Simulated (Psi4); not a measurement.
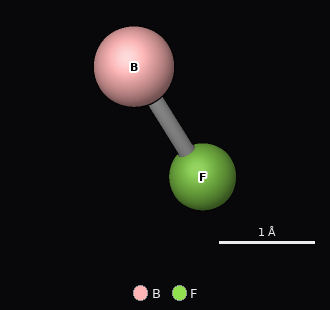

Fig. 1: The structure as given in the input (ball-and-stick view, seen at an oblique angle).

**Single-point calculation of BF**

- system: BF (13768-60-0), SMILES [B]F
- method: CCSD(T)/aug-cc-pVTZ, RHF (Psi4 1.11)

A bond length was changed on purpose from its optimised value.

### Input file (bf.in)
```
memory 1600 MB

molecule system {
  0 1
  B      0.00000000     0.00000000    -0.49503266
  F      0.00000000     0.00000000     2.36922523
  units au
  symmetry c1
}

set globals {
  puream true
  scf_type pk
  num_frozen_docc 2
}

result = energy('ccsd(t)/aug-cc-pVTZ')
```

Machine: 1 thread of Intel Xeon (Granite Rapids), 16 GiB of memory available, shared host.

Command:
```bash
psi4 bf.in bf.out -n 1
```

### The program's output
```
Psi4 1.11 release

   => Loading Basis Set <=

    Name: AUG-CC-PVTZ
    Role: ORBITAL
    Keyword: BASIS

         ---------------------------------------------------------
                                   SCF
                              RHF Reference
                        1 Threads,   1525 MiB Core
         ---------------------------------------------------------

  ==> Geometry <==

    Molecular point group: c1
    Full point group: C_inf_v

    Geometry (in Bohr), charge = 0, multiplicity = 1:

       Center              X                  Y                   Z               Mass
    ------------   -----------------  -----------------  -----------------  -----------------
         B            0.000000000000     0.000000000000    -1.813411581062    11.009305360000
         F            0.000000000000     0.000000000000     1.050846308938    18.998403162730

  Running in c1 symmetry.

  Rotational constants: A = ************  B =      1.05275  C =      1.05275 [cm^-1]
  Rotational constants: A = ************  B =  31560.69171  C =  31560.69171 [MHz]
  Nuclear repulsion =   15.710875810836990

  Charge       = 0
  Multiplicity = 1
  Electrons    = 14
  Nalpha       = 7
  Nbeta        = 7

  ==> Algorithm <==

  SCF Algorithm Type is PK.
  DIIS enabled.
  MOM disabled.
  Fractional occupation disabled.
  Guess Type is SAD.
  Energy threshold   = 1.00e-08
  Density threshold  = 1.00e-08
  Integral threshold = 1.00e-12

  ==> Primary Basis <==

  Basis Set: AUG-CC-PVTZ
    Blend: AUG-CC-PVTZ
    Number of shells: 28
    Number of basis functions: 92
    Number of Cartesian functions: 110
    Spherical Harmonics?: true
    Max angular momentum: 3

  ==> Integral Setup <==

  Using in-core PK algorithm.
   Calculation information:
      Number of atoms:                   2
      Number of AO shells:              28
      Number of primitives:             60
      Number of atomic orbitals:       110
      Number of basis functions:        92

      Integral cutoff                 1.00e-12
      Number of threads:                 1

  Performing in-core PK
  Using 18305562 doubles for integral storage.
  We computed 82621 shell quartets total.
  Whereas there are 82621 unique shell quartets.

  ==> DiskJK: Disk-Based J/K Matrices <==

    J tasked:                  Yes
    K tasked:                  Yes
    wK tasked:                  No
    Memory [MiB]:             1144
    Schwarz Cutoff:          1E-12

  Minimum eigenvalue in the overlap matrix is 5.0661563557E-04.
  Reciprocal condition number of the overlap matrix is 1.0851230831E-04.
    Using symmetric orthogonalization.

  ==> Pre-Iterations <==

  SCF Guess: Superposition of Atomic Densities via on-the-fly atomic UHF (no occupation information).

   -------------------------
    Irrep   Nso     Nmo
   -------------------------
     A         92      92
   -------------------------
    Total      92      92
   -------------------------

  ==> Iterations <==

                        Total Energy        Delta E     RMS |[F,P]|

   @RHF iter SAD:  -123.13949871362283   -1.23139e+02   0.00000e+00
   @RHF iter   1:  -124.07414962553729   -9.34651e-01   3.59529e-03 ADIIS/DIIS
   @RHF iter   2:  -124.09340822587940   -1.92586e-02   3.03425e-03 ADIIS/DIIS
   @RHF iter   3:  -124.11468157555606   -2.12733e-02   1.44576e-04 ADIIS/DIIS
   @RHF iter   4:  -124.11487381137835   -1.92236e-04   5.03950e-05 DIIS
   @RHF iter   5:  -124.11490028527382   -2.64739e-05   1.77886e-05 DIIS
   @RHF iter   6:  -124.11490435014096   -4.06487e-06   3.70600e-06 DIIS
   @RHF iter   7:  -124.11490454331087   -1.93170e-07   5.94581e-07 DIIS
   @RHF iter   8:  -124.11490454745393   -4.14306e-09   6.48468e-08 DIIS
   @RHF iter   9:  -124.11490454749666   -4.27320e-11   8.45313e-09 DIIS
  Energy and wave function converged.

  ==> Post-Iterations <==

    Orbital Energies [Eh]
    ---------------------

    Doubly Occupied:

       1A    -26.316994     2A     -7.768128     3A     -1.584031
       4A     -0.750404     5A     -0.659221     6A     -0.659221
       7A     -0.438553

    Virtual:

       8A      0.030399     9A      0.030399    10A      0.050157
      11A      0.063047    12A      0.087124    13A      0.087124
      14A      0.164943    15A      0.183562    16A      0.183562
      17A      0.193967    18A      0.206756    19A      0.206756
      20A      0.276139    21A      0.276139    22A      0.308359
      23A      0.377285    24A      0.392296    25A      0.392296
      26A      0.468928    27A      0.577479    28A      0.635195
      29A      0.635195    30A      0.656827    31A      0.656827
      32A      0.663476    33A      0.663476    34A      0.690443
      35A      0.690443    36A      0.759361    37A      0.818958
      38A      0.818958    39A      0.973720    40A      1.100850
      41A      1.100850    42A      1.105376    43A      1.105376
      44A      1.113518    45A      1.429989    46A      1.429989
      47A      1.500432    48A      1.765025    49A      1.765025
      50A      1.884252    51A      2.059872    52A      2.059872
      53A      2.066285    54A      2.066285    55A      2.158599
      56A      2.158599    57A      2.172085    58A      2.172085
      59A      2.202362    60A      2.274315    61A      2.364114
      62A      2.364114    63A      2.621500    64A      2.940978
      65A      2.940978    66A      2.978560    67A      2.978560
      68A      3.197265    69A      3.197265    70A      3.242891
      71A      3.242891    72A      3.264556    73A      3.799300
      74A      3.876937    75A      3.876937    76A      5.490035
      77A      5.490035    78A      5.622190    79A      6.312281
      80A      8.823785    81A      8.823785    82A      8.926675
      83A      8.926675    84A      9.103280    85A      9.204867
      86A      9.204867    87A      9.365519    88A      9.365519
      89A      9.477820    90A      9.477820    91A      9.636465
      92A     14.886712

    Final Occupation by Irrep:
              A
    DOCC [     7 ]
    NA   [     7 ]
    NB   [     7 ]

  @RHF Final Energy:  -124.11490454749666

   => Energetics <=

    Nuclear Repulsion Energy =             15.7108758108369901
    One-Electron Energy =                -203.2984540521927670
    Two-Electron Energy =                  63.4726736938591074
    Total Energy =                       -124.1149045474966641

Computation Completed

Properties will be evaluated at   0.000000,   0.000000,   0.000000 [a0]

Properties computed using the SCF density matrix

 Multipole Moments:

 ------------------------------------------------------------------------------------
     Multipole            Electronic (a.u.)      Nuclear  (a.u.)        Total (a.u.)
 ------------------------------------------------------------------------------------

 L = 1.  Multiply by 2.5417464519 to convert [e a0] to [Debye]
 Dipole X            :          0.0000000            0.0000000            0.0000000
 Dipole Y            :          0.0000000            0.0000000            0.0000000
 Dipole Z            :         -0.6769709            0.3905589           -0.2864121
 Magnitude           :                                                    0.2864121

 ------------------------------------------------------------------------------------

	total time  =          2 seconds =       0.03 minutes
 MINTS: Wrapper to libmints.

   Calculation information:
      Number of threads:                 1
      Number of atoms:                   2
      Number of AO shells:              28
      Number of SO shells:              28
      Number of primitives:             60
      Number of atomic orbitals:       110
      Number of basis functions:        92

      Number of irreps:                  1
      Integral cutoff                 1.00e-12
      Number of functions per irrep: [  92 ]

 OEINTS: Overlap, kinetic, potential, dipole, and quadrupole integrals
         stored in file 35.

      Computing two-electron integrals...done
      Computed 1796907 non-zero two-electron integrals.
        Stored in file 33.

	Wfn Parameters:
	--------------------
	Wavefunction         = CCSD_T
	Number of irreps     = 1
	Number of MOs        = 92
	Number of active MOs = 90
	AO-Basis             = NONE
	Semicanonical        = false
	Reference            = RHF
	Print Level          = 1

	IRREP	# MOs	# FZDC	# DOCC	# SOCC	# VIRT	# FZVR
	-----	-----	------	------	------	------	------
	 A	   92	    2	    5	    0	    85	    0
	Transforming integrals...
	IWL integrals will be deleted.
	(OO|OO)...
	Presorting SO-basis two-electron integrals.
	Sorting File: SO Ints (nn|nn) nbuckets = 1
	Constructing frozen core operators
	Starting first half-transformation.
	Sorting half-transformed integrals.
	First half integral transformation complete.
	Starting second half-transformation.
	Two-electron integral transformation complete.
	(OO|OV)...
	Starting second half-transformation.
	Two-electron integral transformation complete.
	(OO|VV)...
	Starting second half-transformation.
	Two-electron integral transformation complete.
	(OV|OO)...
	Starting first half-transformation.
	Sorting half-transformed integrals.
	First half integral transformation complete.
	Starting second half-transformation.
	Two-electron integral transformation complete.
	(OV|OV)...
	Starting second half-transformation.
	Two-electron integral transformation complete.
	(OV|VV)...
	Starting second half-transformation.
	Two-electron integral transformation complete.
	(VV|OO)...
	Starting first half-transformation.
	Sorting half-transformed integrals.
	First half integral transformation complete.
	Starting second half-transformation.
	Two-electron integral transformation complete.
	(VV|OV)...
	Starting second half-transformation.
	Two-electron integral transformation complete.
	(VV|VV)...
	Starting second half-transformation.
	Two-electron integral transformation complete.
	Frozen core energy     =   -105.84412352684268

	Size of irrep 0 of <ab|cd> integrals:     52.201 (MW) /    417.605 (MB)
	Total:                                    52.201 (MW) /    417.605 (MB)

	Size of irrep 0 of <ia|bc> integrals:      3.071 (MW) /     24.565 (MB)
	Total:                                     3.071 (MW) /     24.565 (MB)

	Size of irrep 0 of tijab amplitudes:       0.181 (MW) /      1.445 (MB)
	Total:                                     0.181 (MW) /      1.445 (MB)

	Nuclear Rep. energy          =     15.71087581083699
	SCF energy                   =   -124.11490454749666
	One-electron energy          =    -59.78045206976713
	Two-electron energy          =     25.79879523827577
	Reference energy             =   -124.11490454749705

	total time  =          5 seconds =       0.08 minutes
            **************************
            *                        *
            *        CCENERGY        *
            *                        *
            **************************

    Nuclear Rep. energy (wfn)     =   15.710875810836990
    SCF energy          (wfn)     = -124.114904547496664
    Reference energy    (file100) = -124.114904547497048

    Input parameters:
    -----------------
    Wave function   =     CCSD_T
    Reference wfn   =     RHF
    Brueckner       =     No
    Memory (Mbytes) =     1600.0
    Maxiter         =     50
    R_Convergence   =     1.0e-07
    E_Convergence   =     1.0e-06
    Restart         =     Yes
    DIIS            =     Yes
    AO Basis        =     NONE
    ABCD            =     NEW
    Cache Level     =     2
    Cache Type      =     LOW
    Print Level     =     1
    Num. of threads =     1
    # Amps to Print =     10
    Print MP2 Amps? =     No
    Analyze T2 Amps =     No
    Print Pair Ener =     No
    Local CC        =     No
    SCS-MP2         =     False
    SCSN-MP2        =     False
    SCS-CCSD        =     False

MP2 correlation energy -0.3388163991180626
                Solving CC Amplitude Equations
                ------------------------------
  Iter             Energy              RMS        T1Diag      D1Diag    New D1Diag    D2Diag
  ----     ---------------------    ---------   ----------  ----------  ----------   --------
     0        -0.338816399118063    0.000e+00    0.000000    0.000000    0.000000    0.149244
     1        -0.333611289267255    8.104e-02    0.017106    0.034575    0.034575    0.193675
     2        -0.345420753721903    3.836e-02    0.015034    0.029441    0.029441    0.214180
     3        -0.350750396318021    2.093e-02    0.020050    0.039640    0.039640    0.240159
     4        -0.350044307100939    4.294e-03    0.020518    0.040375    0.040375    0.243636
     5        -0.350014299420875    1.636e-03    0.020699    0.040716    0.040716    0.244820
     6        -0.350072083825089    4.466e-04    0.020754    0.040821    0.040821    0.245025
     7        -0.350060270892928    1.530e-04    0.020766    0.040843    0.040843    0.245008
     8        -0.350057776260966    4.525e-05    0.020771    0.040856    0.040856    0.244996
     9        -0.350060208723556    1.977e-05    0.020775    0.040865    0.040865    0.244995
    10        -0.350059381323985    8.806e-06    0.020778    0.040872    0.040872    0.244992
    11        -0.350059469108686    2.916e-06    0.020778    0.040873    0.040873    0.244991
    12        -0.350059395076388    1.554e-06    0.020779    0.040874    0.040874    0.244990
    13        -0.350059303435813    4.080e-07    0.020779    0.040874    0.040874    0.244990
    14        -0.350059296675231    1.547e-07    0.020779    0.040874    0.040874    0.244989
    15        -0.350059298489317    4.617e-08    0.020779    0.040874    0.040874    0.244989

    Iterations converged.

    Largest TIA Amplitudes:
              2   4         0.0253079461
              3   5        -0.0253079461
              2   1         0.0219229785
              3   0        -0.0219229785
              4   9        -0.0159535376
              2   0         0.0128327613
              3   1         0.0128327613
              1  18        -0.0126940099
              2  11         0.0123295031
              3  10         0.0123295031

    Largest TIjAb Amplitudes:
      4   4   4   4        -0.0730430546
      4   4   5   5        -0.0730430546
      4   4   0   5        -0.0568384938
      4   4   1   4        -0.0568384938
      4   4   4   1        -0.0568384938
      4   4   5   0        -0.0568384938
      4   4   0   0        -0.0468045081
      4   4   1   1        -0.0468045081
      4   4   4  17        -0.0336092255
      4   4   5  16         0.0336092255

    SCF energy       (wfn)                    = -124.114904547496664
    Reference energy (file100)                = -124.114904547497048

    Opposite-spin MP2 correlation energy      =   -0.255922080732800
    Same-spin MP2 correlation energy          =   -0.082894318385263
    Singles MP2 correlation energy            =   -0.000000000000000
    MP2 correlation energy                    =   -0.338816399118063
      * MP2 total energy                      = -124.453720946615107

    Opposite-spin CCSD correlation energy     =   -0.276930725998275
    Same-spin CCSD correlation energy         =   -0.073128572491043
    Singles CCSD correlation energy           =    0.000000000000000
    CCSD correlation energy                   =   -0.350059298489317
      * CCSD total energy                     = -124.464963845986361

            **************************
            *                        *
            *        CCTRIPLES       *
            *                        *
            **************************

    Wave function   =    CCSD_T
    Reference wfn   =      RHF

    Nuclear Rep. energy (wfn)                =   15.710875810836990
    SCF energy          (wfn)                = -124.114904547496664
    Reference energy    (file100)            = -124.114904547497048
    CCSD energy         (file100)            =   -0.350059298489317
    Total CCSD energy   (file100)            = -124.464963845986361

    Number of ijk index combinations:               35
    Approx. words needed per explicit thread:         2456500
    Number of threads for explicit ijk threading:    1

    MKL num_threads set to 1 for explicit threading.

    (T) energy                                =   -0.013531863972760
      * CCSD(T) total energy                  = -124.478495709959120

    Psi4 run time: 0:00:12.99
```

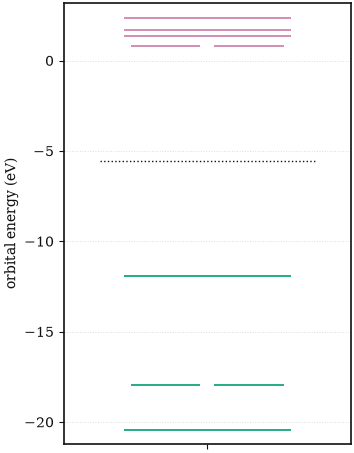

Fig. 2: Orbital energies near the frontier (SCF reference); the dotted line parts filled from empty levels, and levels within 0.02 eV of each other stand side by side. Highest filled −11.93 eV, lowest empty 0.83 eV, 12.76 eV apart.

### Results in brief

| quantity | value |
| --- | --- |
| outcome | converged |
| total energy | −124.478496 hartree |
| SCF energy | −124.114905 hartree |
| MP2 energy | −124.453721 hartree |
| CCSD energy | −124.464964 hartree |
| correlation energy | −0.363591 hartree |
| (T) correction | −0.013532 hartree |
| basis functions | 92 |
| T1 diagnostic | 0.021 |
| HOMO of the SCF reference | −11.93 eV |
| LUMO of the SCF reference | 0.83 eV |
| wall time | 14 s |
| peak memory | 1 GiB |

### Notes

Further notes kept with the run: large T1.
